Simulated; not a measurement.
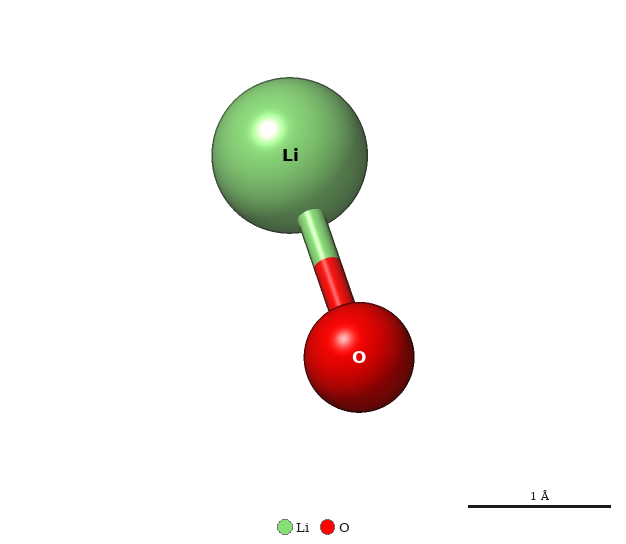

Charge 0, doublet. Geometry: a fixed input geometry, not necessarily a minimum. Basis: STO-3G. Computed at fixed atoms with the program. R, U and RO name restricted, unrestricted and restricted open-shell orbitals; core potentials come with def2 and Stuttgart sets past Kr, some runs use density fitting (about 1 meV), and each entry rests on the lowest determinant that the runs found.

```xyz
2
charge 0, multiplicity 2
Li    0.0000    0.0000    0.8872
O     0.0000    0.0000   -0.8872
```

Give total energies (hartree), correlation energies and ⟨S²⟩ of the determinant for RO-CCSD(T) (1 frozen); U-CCSD(T) (1 frozen).

| method | energy (Eh) | correlation (mEh) | ⟨S²⟩ |
| --- | --- | --- | --- |
| U-CCSD(T) (1 frozen) | -81.1784 | -55.8 | 1.21 |
| RO-CCSD(T) (1 frozen) | -81.1826 | -70.2 | 0.75 |
